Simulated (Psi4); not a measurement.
# CCSD/def2-SVPD run of C2H3B (BH2(CCH))

Aim: the vertical electron affinity of C2H3B (BH2(CCH)) at CCSD/def2-SVPD, from 2 runs. 

The results are computed with Psi4 1.11.

3 further runs of the same task are left out: 3 set aside as unsound or not needed.

### Step 1. Starting point

C2H3B has 6 atoms, charge 0, and is taken as a singlet. As SMILES, `[H]B([H])C#C`. The shape is that of a GFN2-xTB optimisation.

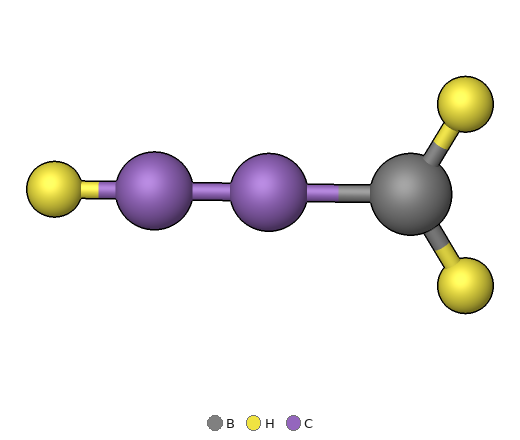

The structure, seen from a chosen angle (boron grey, hydrogen yellow, carbon purple).

### Step 2. A single-point energy at CCSD/def2-SVPD

The input, calc.inp:

```
memory 1600 mb

molecule system {
  0 1
  B      0.568000     0.981560     0.005360
  H      1.733690     0.971960     0.100340
  H     -0.021130     1.988210    -0.085920
  C     -0.181700    -0.313780    -0.000530
  C     -0.784880    -1.359230    -0.006870
  H     -1.313990    -2.268710    -0.012390
  symmetry c1
}

set puream true
set e_convergence 1e-09
set d_convergence 1e-08
set scf_type pk
set num_frozen_docc 3

energy("ccsd/def2-SVPD")
print_variables()
```

The run is started by

```console
$ psi4 -i calc.inp -o calc.out -n 1
```

calc.out:

```text
Psi4 1.11 release

   => Loading Basis Set <=

    Name: DEF2-SVPD
    Role: ORBITAL
    Keyword: BASIS

         ---------------------------------------------------------
                                   SCF
                              RHF Reference
                        1 Threads,   1525 MiB Core
         ---------------------------------------------------------

  ==> Geometry <==

    Molecular point group: c1
    Full point group: C1

    Geometry (in Angstrom), charge = 0, multiplicity = 1:

       Center              X                  Y                   Z               Mass
    ------------   -----------------  -----------------  -----------------  -----------------
         B            0.697992750282     1.206969644815     0.006089482255    11.009305360000
         H            1.863682750282     1.197369644815     0.101069482255     1.007825032230
         H            0.108862750282     2.213619644815    -0.085190517745     1.007825032230
         C           -0.051707249718    -0.088370355185     0.000199482255    12.000000000000
         C           -0.654887249718    -1.133820355185    -0.006140517745    12.000000000000
         H           -1.183997249718    -2.043300355185    -0.011660517745     1.007825032230

  Running in c1 symmetry.

  Rotational constants: A =      8.06712  B =      0.30349  C =      0.29249 [cm^-1]
  Rotational constants: A = 241846.17359  B =   9098.39083  C =   8768.51735 [MHz]
  Nuclear repulsion =   47.010411207859988

  Charge       = 0
  Multiplicity = 1
  Electrons    = 20
  Nalpha       = 10
  Nbeta        = 10

  ==> Algorithm <==

  SCF Algorithm Type is PK.
  DIIS enabled.
  MOM disabled.
  Fractional occupation disabled.
  Guess Type is SAD.
  Energy threshold   = 1.00e-09
  Density threshold  = 1.00e-08
  Integral threshold = 1.00e-12

  ==> Primary Basis <==

  Basis Set: DEF2-SVPD
    Blend: DEF2-SVPD
    Number of shells: 36
    Number of basis functions: 84
    Number of Cartesian functions: 90
    Spherical Harmonics?: true
    Max angular momentum: 2

  ==> Integral Setup <==

  Using in-core PK algorithm.
   Calculation information:
      Number of atoms:                   6
      Number of AO shells:              36
      Number of primitives:             60
      Number of atomic orbitals:        90
      Number of basis functions:        84

      Integral cutoff                 1.00e-12
      Number of threads:                 1

  Performing in-core PK
  Using 12748470 doubles for integral storage.
  We computed 218653 shell quartets total.
  Whereas there are 222111 unique shell quartets.

  ==> DiskJK: Disk-Based J/K Matrices <==

    J tasked:                  Yes
    K tasked:                  Yes
    wK tasked:                  No
    Memory [MiB]:             1144
    Schwarz Cutoff:          1E-12

  Minimum eigenvalue in the overlap matrix is 4.8889947926E-05.
  Reciprocal condition number of the overlap matrix is 6.5173527385E-06.
    Using symmetric orthogonalization.

  ==> Pre-Iterations <==

  SCF Guess: Superposition of Atomic Densities via on-the-fly atomic UHF (no occupation information).

   -------------------------
    Irrep   Nso     Nmo
   -------------------------
     A         84      84
   -------------------------
    Total      84      84
   -------------------------

  ==> Iterations <==

                        Total Energy        Delta E     RMS |[F,P]|

   @RHF iter SAD:  -100.89571723479725   -1.00896e+02   0.00000e+00
   @RHF iter   1:  -101.96704483685447   -1.07133e+00   3.01064e-03 ADIIS/DIIS
   @RHF iter   2:  -102.00303576916143   -3.59909e-02   1.55224e-03 ADIIS/DIIS
   @RHF iter   3:  -102.01191293993359   -8.87717e-03   3.96959e-04 ADIIS/DIIS
   @RHF iter   4:  -102.01274670688770   -8.33767e-04   1.49098e-04 ADIIS/DIIS
   @RHF iter   5:  -102.01288086425258   -1.34157e-04   2.15747e-05 DIIS
   @RHF iter   6:  -102.01288662050943   -5.75626e-06   7.55142e-06 DIIS
   @RHF iter   7:  -102.01288767857153   -1.05806e-06   3.66303e-06 DIIS
   @RHF iter   8:  -102.01288809336668   -4.14795e-07   1.21589e-06 DIIS
   @RHF iter   9:  -102.01288813870741   -4.53407e-08   2.83757e-07 DIIS
   @RHF iter  10:  -102.01288814004559   -1.33818e-09   3.36683e-08 DIIS
   @RHF iter  11:  -102.01288814006193   -1.63425e-11   5.74936e-09 DIIS
  Energy and wave function converged.

  ==> Post-Iterations <==

    Orbital Energies [Eh]
    ---------------------

    Doubly Occupied:

       1A    -11.258297     2A    -11.228728     3A     -7.625613
       4A     -1.026082     5A     -0.786541     6A     -0.712249
       7A     -0.565009     8A     -0.530402     9A     -0.421408
      10A     -0.400235

    Virtual:

      11A      0.048948    12A      0.076285    13A      0.111949
      14A      0.149979    15A      0.163067    16A      0.188902
      17A      0.201056    18A      0.203657    19A      0.216559
      20A      0.221929    21A      0.233844    22A      0.240066
      23A      0.317094    24A      0.336808    25A      0.340886
      26A      0.357723    27A      0.369470    28A      0.375171
      29A      0.415753    30A      0.419060    31A      0.439923
      32A      0.441841    33A      0.449484    34A      0.464181
      35A      0.467313    36A      0.476051    37A      0.488049
      38A      0.502463    39A      0.534439    40A      0.538326
      41A      0.574367    42A      0.591898    43A      0.635349
      44A      0.701441    45A      0.714717    46A      0.721145
      47A      0.759704    48A      0.867987    49A      0.958454
      50A      0.963775    51A      0.972169    52A      1.139863
      53A      1.178681    54A      1.188684    55A      1.250745
      56A      1.313629    57A      1.347772    58A      1.360544
      59A      1.400593    60A      1.434362    61A      1.481096
      62A      1.661656    63A      1.743737    64A      1.756695
      65A      1.804646    66A      1.848873    67A      1.922610
      68A      1.969785    69A      1.992276    70A      2.031528
      71A      2.096684    72A      2.232320    73A      2.283750
      74A      2.326030    75A      2.372606    76A      2.410691
      77A      2.506759    78A      2.614839    79A      2.937212
      80A      3.019357    81A      3.177185    82A      3.354411
      83A      3.368551    84A      4.235359

    Final Occupation by Irrep:
              A
    DOCC [    10 ]
    NA   [    10 ]
    NB   [    10 ]

  @RHF Final Energy:  -102.01288814006193

   => Energetics <=

    Nuclear Repulsion Energy =             47.0104112078599883
    One-Electron Energy =                -228.9374688718675657
    Two-Electron Energy =                  79.9141695239456453
    Total Energy =                       -102.0128881400619321

Computation Completed

Properties will be evaluated at   0.000000,   0.000000,   0.000000 [a0]

Properties computed using the SCF density matrix

 Multipole Moments:

 ------------------------------------------------------------------------------------
     Multipole            Electronic (a.u.)      Nuclear  (a.u.)        Total (a.u.)
 ------------------------------------------------------------------------------------

 L = 1.  Multiply by 2.5417464519 to convert [e a0] to [Debye]
 Dipole X            :         -0.2313729            0.0735954           -0.1577775
 Dipole Y            :         -0.4018946            0.1311336           -0.2707610
 Dipole Z            :          0.0001142           -0.0018526           -0.0017384
 Magnitude           :                                                    0.3133820

 ------------------------------------------------------------------------------------

	total time  =          3 seconds =       0.05 minutes
 MINTS: Wrapper to libmints.

   Calculation information:
      Number of threads:                 1
      Number of atoms:                   6
      Number of AO shells:              36
      Number of SO shells:              36
      Number of primitives:             60
      Number of atomic orbitals:        90
      Number of basis functions:        84

      Number of irreps:                  1
      Integral cutoff                 1.00e-12
      Number of functions per irrep: [  84 ]

 OEINTS: Overlap, kinetic, potential, dipole, and quadrupole integrals
         stored in file 35.

      Computing two-electron integrals...done
      Computed 6203224 non-zero two-electron integrals.
        Stored in file 33.

	Wfn Parameters:
	--------------------
	Wavefunction         = CCSD
	Number of irreps     = 1
	Number of MOs        = 84
	Number of active MOs = 81
	AO-Basis             = NONE
	Semicanonical        = false
	Reference            = RHF
	Print Level          = 1

	IRREP	# MOs	# FZDC	# DOCC	# SOCC	# VIRT	# FZVR
	-----	-----	------	------	------	------	------
	 A	   84	    3	    7	    0	    74	    0
	Transforming integrals...
	IWL integrals will be deleted.
	(OO|OO)...
	Presorting SO-basis two-electron integrals.
	Sorting File: SO Ints (nn|nn) nbuckets = 1
	Constructing frozen core operators
	Starting first half-transformation.
	Sorting half-transformed integrals.
	First half integral transformation complete.
	Starting second half-transformation.
	Two-electron integral transformation complete.
	(OO|OV)...
	Starting second half-transformation.
	Two-electron integral transformation complete.
	(OO|VV)...
	Starting second half-transformation.
	Two-electron integral transformation complete.
	(OV|OO)...
	Starting first half-transformation.
	Sorting half-transformed integrals.
	First half integral transformation complete.
	Starting second half-transformation.
	Two-electron integral transformation complete.
	(OV|OV)...
	Starting second half-transformation.
	Two-electron integral transformation complete.
	(OV|VV)...
	Starting second half-transformation.
	Two-electron integral transformation complete.
	(VV|OO)...
	Starting first half-transformation.
	Sorting half-transformed integrals.
	First half integral transformation complete.
	Starting second half-transformation.
	Two-electron integral transformation complete.
	(VV|OV)...
	Starting second half-transformation.
	Two-electron integral transformation complete.
	(VV|VV)...
	Starting second half-transformation.
	Two-electron integral transformation complete.
	Frozen core energy     =   -110.42079003958158

	Size of irrep 0 of <ab|cd> integrals:     29.987 (MW) /    239.893 (MB)
	Total:                                    29.987 (MW) /    239.893 (MB)

	Size of irrep 0 of <ia|bc> integrals:      2.837 (MW) /     22.693 (MB)
	Total:                                     2.837 (MW) /     22.693 (MB)

	Size of irrep 0 of tijab amplitudes:       0.268 (MW) /      2.147 (MB)
	Total:                                     0.268 (MW) /      2.147 (MB)

	Nuclear Rep. energy          =     47.01041120785999
	SCF energy                   =   -102.01288814006193
	One-electron energy          =    -68.32116574262663
	Two-electron energy          =     29.71865643428572
	Reference energy             =   -102.01288814006250

	total time  =          8 seconds =       0.13 minutes
            **************************
            *                        *
            *        CCENERGY        *
            *                        *
            **************************

    Nuclear Rep. energy (wfn)     =   47.010411207859988
    SCF energy          (wfn)     = -102.012888140061932
    Reference energy    (file100) = -102.012888140062500

    Input parameters:
    -----------------
    Wave function   =     CCSD
    Reference wfn   =     RHF
    Brueckner       =     No
    Memory (Mbytes) =     1600.0
    Maxiter         =     50
    R_Convergence   =     1.0e-07
    E_Convergence   =     1.0e-09
    Restart         =     Yes
    DIIS            =     Yes
    AO Basis        =     NONE
    ABCD            =     NEW
    Cache Level     =     2
    Cache Type      =     LOW
    Print Level     =     1
    Num. of threads =     1
    # Amps to Print =     10
    Print MP2 Amps? =     No
    Analyze T2 Amps =     No
    Print Pair Ener =     No
    Local CC        =     No
    SCS-MP2         =     False
    SCSN-MP2        =     False
    SCS-CCSD        =     False

MP2 correlation energy -0.3426240943205173
                Solving CC Amplitude Equations
                ------------------------------
  Iter             Energy              RMS        T1Diag      D1Diag    New D1Diag    D2Diag
  ----     ---------------------    ---------   ----------  ----------  ----------   --------
     0        -0.342624094320517    0.000e+00    0.000000    0.000000    0.000000    0.165170
     1        -0.354828730737802    6.479e-02    0.010258    0.027196    0.027196    0.164165
     2        -0.366977372283208    2.445e-02    0.011328    0.029776    0.029776    0.175705
     3        -0.369539142527999    9.833e-03    0.013209    0.034953    0.034953    0.180299
     4        -0.369723770775447    3.329e-03    0.013600    0.035977    0.035977    0.182411
     5        -0.369802135210954    1.023e-03    0.013702    0.036271    0.036271    0.183013
     6        -0.369801914365001    3.230e-04    0.013708    0.036272    0.036272    0.183107
     7        -0.369804142349657    9.538e-05    0.013707    0.036260    0.036260    0.183121
     8        -0.369805132993955    4.500e-05    0.013707    0.036258    0.036258    0.183125
     9        -0.369804405925373    1.761e-05    0.013708    0.036256    0.036256    0.183123
    10        -0.369804233840670    6.237e-06    0.013708    0.036256    0.036256    0.183122
    11        -0.369804322797968    2.264e-06    0.013708    0.036256    0.036256    0.183122
    12        -0.369804329593206    5.773e-07    0.013708    0.036256    0.036256    0.183122
    13        -0.369804353432336    1.791e-07    0.013708    0.036256    0.036256    0.183122
    14        -0.369804358928151    5.201e-08    0.013708    0.036256    0.036256    0.183122
    15        -0.369804359569495    2.106e-08    0.013708    0.036256    0.036256    0.183122
    16        -0.369804360030400    8.266e-09    0.013708    0.036256    0.036256    0.183122

    Iterations converged.

    Largest TIA Amplitudes:
              5  19        -0.0224007976
              5  39         0.0155045893
              6  40        -0.0146236724
              5   6         0.0137876156
              6   4        -0.0115435522
              4   4         0.0107385826
              5  11        -0.0103188124
              6  36         0.0099909338
              5  23         0.0096665505
              6  10        -0.0093957111

    Largest TIjAb Amplitudes:
      6   6   4   4        -0.0608580937
      5   5   0   0        -0.0578896645
      5   5   6   6        -0.0362937635
      5   6   0   4         0.0337744940
      6   5   4   0         0.0337744940
      6   6   4  14         0.0303920564
      6   6  14   4         0.0303920564
      5   5   0   6         0.0303763655
      5   5   6   0         0.0303763655
      5   5   0  15        -0.0292788379

    SCF energy       (wfn)                    = -102.012888140061932
    Reference energy (file100)                = -102.012888140062500

    Opposite-spin MP2 correlation energy      =   -0.264510859534108
    Same-spin MP2 correlation energy          =   -0.078113234786409
    Singles MP2 correlation energy            =   -0.000000000000000
    MP2 correlation energy                    =   -0.342624094320517
      * MP2 total energy                      = -102.355512234383013

    Opposite-spin CCSD correlation energy     =   -0.300482071309623
    Same-spin CCSD correlation energy         =   -0.069322288720777
    Singles CCSD correlation energy           =    0.000000000000000
    CCSD correlation energy                   =   -0.369804360030400
      * CCSD total energy                     = -102.382692500092901

  Variable Map:
  ----------------------------------------------------------------------------
  "CC D1 DIAGNOSTIC"                      =>       0.036255800814
  "CC D2 DIAGNOSTIC"                      =>       0.183122151231
  "CC NEW D1 DIAGNOSTIC"                  =>       0.036255800814
  "CC T1 DIAGNOSTIC"                      =>       0.013708069521
  "CCSD CORRELATION ENERGY"               =>      -0.369804360030
  "CCSD DOUBLES ENERGY"                   =>      -0.369804360030
  "CCSD ITERATIONS"                       =>      16.000000000000
  "CCSD OPPOSITE-SPIN CORRELATION ENERGY" =>      -0.300482071310
  "CCSD SAME-SPIN CORRELATION ENERGY"     =>      -0.069322288721
  "CCSD SINGLES ENERGY"                   =>       0.000000000000
  "CCSD TOTAL ENERGY"                     =>    -102.382692500093
  "CURRENT CORRELATION ENERGY"            =>      -0.369804360030
  "CURRENT ENERGY"                        =>    -102.382692500093
  "CURRENT REFERENCE ENERGY"              =>    -102.012888140062
  "DD SOLVATION ENERGY"                   =>       0.000000000000
  "HF KINETIC ENERGY"                     =>     101.534210624118
  "HF POTENTIAL ENERGY"                   =>    -203.547098764180
  "HF TOTAL ENERGY"                       =>    -102.012888140062
  "HF VIRIAL RATIO"                       =>       2.004714445634
  "MP2 CORRELATION ENERGY"                =>      -0.342624094321
  "MP2 DOUBLES ENERGY"                    =>      -0.342624094321
  "MP2 OPPOSITE-SPIN CORRELATION ENERGY"  =>      -0.264510859534
  "MP2 SAME-SPIN CORRELATION ENERGY"      =>      -0.078113234786
  "MP2 SINGLES ENERGY"                    =>      -0.000000000000
  "MP2 TOTAL ENERGY"                      =>    -102.355512234383
  "NUCLEAR REPULSION ENERGY"              =>      47.010411207860
  "ONE-ELECTRON ENERGY"                   =>    -228.937468871868
  "PCM POLARIZATION ENERGY"               =>       0.000000000000
  "PE ENERGY"                             =>       0.000000000000
  "SCF ITERATION ENERGY"                  =>    -102.012888140062
  "SCF ITERATIONS"                        =>      11.000000000000
  "SCF TOTAL ENERGY"                      =>    -102.012888140062
  "TWO-ELECTRON ENERGY"                   =>      79.914169523946

  Array Variable Map:
  ----------------------------------------------------------------------------
  "CURRENT DIPOLE"                        =>      -0.157777465704 ... -0.001738429921 1 by 3
  "SCF DIPOLE"                            =>      -0.157777465704 ... -0.001738429921 1 by 3
  "SCF TOTAL ENERGIES"                    =>    -100.895717234797 ... -102.012888140062 1 by 12

    Psi4 run time: 0:00:23.32
```

Wall time 26 s (1 thread of Intel Xeon at 2.70GHz, shared host); peak memory 0.68 GiB.

(Part 1 of 2 ends here.)
